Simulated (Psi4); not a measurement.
# Single-point calculation, with input and output: BH

- system: BH (borane(1)), SMILES [BH]
- method: CAM-B3LYP/def2-TZVP, RKS (Psi4 1.11)

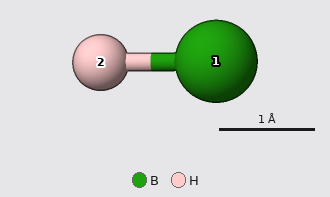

Fig. 1: The structure as given in the input (ball-and-stick view, seen at a tilt; atoms are numbered from 1 in the order of the input).

**Input (job.py)**
```python
import psi4

psi4.set_memory('1600 MB')
psi4.set_num_threads(1)
psi4.set_output_file('run.log', False)

m = psi4.geometry("""
0 1
B      0.000000     0.000000     0.000000
H      0.000000     0.000000     1.232400
symmetry c1
""")

options = {'basis': 'def2-TZVP', 'puream': True, 'scf_type': 'pk', 'dft_radial_points': 99, 'dft_spherical_points': 590, 'd_convergence': 0.01, 'e_convergence': 0.01}
psi4.set_options(options)

energy_value = psi4.energy('cam-b3lyp')
print(f'total energy {energy_value:.8f} hartree = {energy_value * 27.211386:.5f} eV')
```

Run on 1 thread of AMD EPYC (Zen 5), 64 GiB of memory available, shared host.

Run as:
```bash
python job.py
```

**Log**
```
h
    h
    h

    -----------------------------------------------------------------------

    Memory:     1.5 GiB
    Threads:    1
                ecpint, einsums, f̶o̶r̶t̶e̶, gauxc, gcp, g̶d̶m̶a̶, geometric, g̶p̶u̶_̶d̶f̶c̶c̶,
                i̶n̶t̶e̶g̶r̶a̶t̶o̶r̶x̶x̶, i̶p̶i̶, libefp, m̶d̶i̶, m̶p̶2̶d̶, m̶r̶c̶c̶, ooo,
                o̶p̶e̶n̶f̶e̶r̶m̶i̶o̶n̶p̶s̶i̶4̶, pcmsolver, p̶s̶i̶4̶f̶o̶c̶k̶c̶i̶, p̶s̶i̶x̶a̶s̶,
                p̶y̶e̶i̶n̶s̶u̶m̶s̶, r̶e̶s̶p̶, s̶i̶m̶i̶n̶t̶, s̶n̶s̶m̶p̶2̶,
                v̶2̶r̶d̶m̶_̶c̶a̶s̶s̶c̶f̶

   => Loading Basis Set <=

    Name: DEF2-TZVP
    Role: ORBITAL
    Keyword: BASIS

         ---------------------------------------------------------
                                   SCF
                              RKS Reference
                        1 Threads,   1525 MiB Core
         ---------------------------------------------------------

  ==> Geometry <==

    Molecular point group: c1
    Full point group: C_inf_v

    Geometry (in Angstrom), charge = 0, multiplicity = 1:

       Center              X                  Y                   Z               Mass
    ------------   -----------------  -----------------  -----------------  -----------------
         B            0.000000000000     0.000000000000    -0.103356086618    11.009305360000
         H            0.000000000000     0.000000000000     1.129043913382     1.007825032230

  Running in c1 symmetry.

  Rotational constants: A = ************  B =     12.02123  C =     12.02123 [cm^-1]
  Rotational constants: A = ************  B = 360387.34701  C = 360387.34701 [MHz]
  Nuclear repulsion =    2.146937725860111

  Charge       = 0
  Multiplicity = 1
  Electrons    = 6
  Nalpha       = 3
  Nbeta        = 3

  ==> Algorithm <==

  SCF Algorithm Type is PK.
  DIIS enabled.
  MOM disabled.
  Fractional occupation disabled.
  Guess Type is SAD.
  Energy threshold   = 1.00e-02
  Density threshold  = 1.00e-02
  Integral threshold = 1.00e-12

  ==> Primary Basis <==

  Basis Set: DEF2-TZVP
    Blend: DEF2-TZVP
    Number of shells: 15
    Number of basis functions: 37
    Number of Cartesian functions: 42
    Spherical Harmonics?: true
    Max angular momentum: 3

  ==> DFT Potential <==

   => LibXC <=

    Version 7.1.2

   => Composite Functional: CAM-B3LYP <=

    CAM-B3LYP Hyb-GGA Exchange-Correlation Functional

    Deriv               =              1
    GGA                 =           TRUE
    Meta                =          FALSE

    Exchange Hybrid     =           TRUE
    MP2 Hybrid          =          FALSE

   => Exchange Functionals <=

    0.3500         Becke 88 [omega = 0.3300]
    0.4600   Short-range recipe for B88 functional - erf [omega = 0.3300]

   => Exact (HF) Exchange <=

    0.4600            HF,LR [omega = 0.3300]
    0.1900               HF

   => Correlation Functionals <=

    0.1900   Vosko, Wilk & Nusair (VWN5)
    0.8100   Lee, Yang & Parr

   => LibXC Density Thresholds  <==

    XC_HYB_GGA_XC_CAM_B3LYP:  1.00E-14

   => Molecular Quadrature <=

    Radial Scheme          =       TREUTLER
    Pruning Scheme         =           NONE
    Nuclear Scheme         =       TREUTLER

    Blocking Scheme        =         OCTREE
    BS radius alpha        =              1
    Pruning alpha          =              1
    Radial Points          =             99
    Spherical Points       =            590
    Total Points           =         113160
    Total Blocks           =            903
    Max Points             =            256
    Max Functions          =             37
    Weights Tolerance      =       1.00E-15

  ==> Integral Setup <==

  Using in-core PK algorithm.
   Calculation information:
      Number of atoms:                   2
      Number of AO shells:              15
      Number of primitives:             26
      Number of atomic orbitals:        42
      Number of basis functions:        37

      Integral cutoff                 1.00e-12
      Number of threads:                 1

  Performing in-core PK
  Using 742368 doubles for integral storage.
  We computed 7260 shell quartets total.
  Whereas there are 7260 unique shell quartets.

  Computing range-separated integrals for PK
  We computed 7260 wK shell quartets total.
  Whereas there are 7260 wK unique shell quartets.

  ==> DiskJK: Disk-Based J/K Matrices <==

    J tasked:                  Yes
    K tasked:                  Yes
    wK tasked:                 Yes
    Omega:               3.300E-01
    Memory [MiB]:             1023
    Schwarz Cutoff:          1E-12

  Cached 100.0% of DFT collocation blocks in 0.118 [GiB].

  Minimum eigenvalue in the overlap matrix is 1.0866001961E-02.
  Reciprocal condition number of the overlap matrix is 2.4900606576E-03.
    Using symmetric orthogonalization.

  ==> Pre-Iterations <==

  SCF Guess: Superposition of Atomic Densities via on-the-fly atomic UHF (no occupation information).

   -------------------------
    Irrep   Nso     Nmo
   -------------------------
     A         37      37
   -------------------------
    Total      37      37
   -------------------------

  ==> Iterations <==

                        Total Energy        Delta E     RMS |[F,P]|

   @RKS iter SAD:   -24.74653288081422   -2.47465e+01   0.00000e+00
   @RKS iter   1:   -25.26485990977033   -5.18327e-01   2.61086e-03 DIIS/ADIIS
   @RKS iter   2:   -25.27156092157888   -6.70101e-03   6.74466e-04 DIIS/ADIIS
  Energy and wave function converged.

  ==> Post-Iterations <==

   Electrons on quadrature grid:
      Ntotal   =    6.0000000007 ; deviation = 6.580e-10

    Orbital Energies [Eh]
    ---------------------

    Doubly Occupied:

       1A     -6.916561     2A     -0.556433     3A     -0.297379

    Virtual:

       4A     -0.044753     5A     -0.044753     6A      0.097208
       7A      0.155662     8A      0.188576     9A      0.188576
      10A      0.192903    11A      0.440129    12A      0.440129
      13A      0.458728    14A      0.458728    15A      0.494255
      16A      0.702225    17A      0.780848    18A      0.922389
      19A      0.934713    20A      0.934713    21A      1.529223
      22A      1.529223    23A      1.758899    24A      1.758899
      25A      1.762698    26A      1.762698    27A      1.790823
      28A      1.852133    29A      1.852133    30A      1.854861
      31A      1.854861    32A      2.005285    33A      2.398256
      34A      2.398256    35A      2.848629    36A      2.929259
      37A     13.505868

    Final Occupation by Irrep:
              A
    DOCC [     3 ]
    NA   [     3 ]
    NB   [     3 ]

  @RKS Final Energy:   -25.27156092157888

   => Energetics <=

    Nuclear Repulsion Energy =              2.1469377258601106
    One-Electron Energy =                 -37.1833170493234917
    Two-Electron Energy =                  12.7925001756319929
    DFT Exchange-Correlation Energy =      -3.0276817737474966
    Empirical Dispersion Energy =           0.0000000000000000
    VV10 Nonlocal Energy =                  0.0000000000000000
    Total Energy =                        -25.2715609215788817

Computation Completed

Properties will be evaluated at   0.000000,   0.000000,   0.000000 [a0]

Properties computed using the SCF density matrix

 Multipole Moments:

 ------------------------------------------------------------------------------------
     Multipole            Electronic (a.u.)      Nuclear  (a.u.)        Total (a.u.)
 ------------------------------------------------------------------------------------

 L = 1.  Multiply by 2.5417464519 to convert [e a0] to [Debye]
 Dipole X            :         -0.0000000            0.0000000           -0.0000000
 Dipole Y            :          0.0000000            0.0000000            0.0000000
 Dipole Z            :         -0.5087420            1.1570103            0.6482683
 Magnitude           :                                                    0.6482683

 ------------------------------------------------------------------------------------

	total time  =          1 seconds =       0.02 minutes
```

**Standard output**
```
total energy -25.27156092 hartree = -687.67420 eV
```

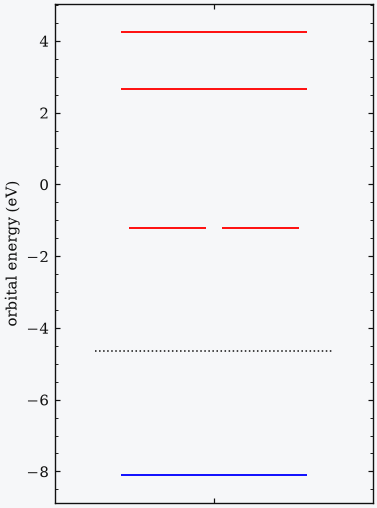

Fig. 2: Orbital energies near the frontier; the dotted line parts filled from empty levels, and levels within 0.02 eV of each other stand side by side. Highest filled −8.09 eV, lowest empty −1.22 eV, 6.87 eV apart.

**Results in brief**

```json
{"quantity": "outcome", "value": "converged"}
{"quantity": "total energy", "value": "−25.271561 hartree"}
{"quantity": "basis functions", "value": "37"}
{"quantity": "HOMO", "value": "−8.09 eV"}
{"quantity": "LUMO", "value": "−1.22 eV"}
{"quantity": "dipole moment", "value": "1.65 D"}
{"quantity": "wall time", "value": "2.1 s"}
{"quantity": "peak memory", "value": "0.33 GiB"}
```

**Remarks**

These settings are looser than, or depart from, a standard set-up, so the numbers are not reference values for this system.
